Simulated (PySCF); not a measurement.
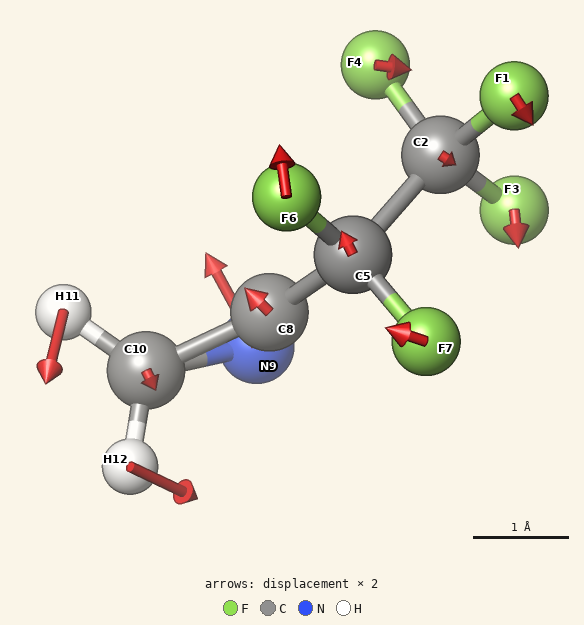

This is a relaxation of C₄H₂F₅N. The starting structure is drawn; red arrows show the displacements, magnified 2 times. The two geometries are superimposed by the best rigid fit.

Style: ball-and-stick. Shown from a free direction.

The start comes from GFN2-xTB. Its atoms were then displaced at random by about 0.01 Å.

Level of theory: PBE0-D3(BJ)/def2-SVP geometry optimisation, gas phase in PySCF 2.14.0, density-fitted response routines. 

### What happened in the run?

N9 moves most after the best rigid fit: 0.57 Å. Largest moves by element: N 0.57 Å, H 0.54 Å, F 0.30 Å, C 0.19 Å. Among the contacts that change: F1–C2 1.361 → 1.324 Å, C8–C10 1.475 → 1.443 Å, C5–C8 1.468 → 1.491 Å, C2–C5 1.559 → 1.542 Å. Bond angles that change, for instance: C5–C8–N9 146.3° → 140.4°, C5–C8–C10 147.2° → 151.1°, C2–C5–C8 110.5° → 113.3°. Among other motions, torsion angles change about C5–C8 by about 35°. Over 16 geometry steps the energy falls by 0.160 eV.

Timing: the PBE0-D3(BJ)/def2-SVP geometry optimisation behind this (12 atoms in its input) needed 4.3 min (wall time) on one thread of Arm Neoverse N1, with a peak memory of 0.59 GiB. The host was shared with other jobs.
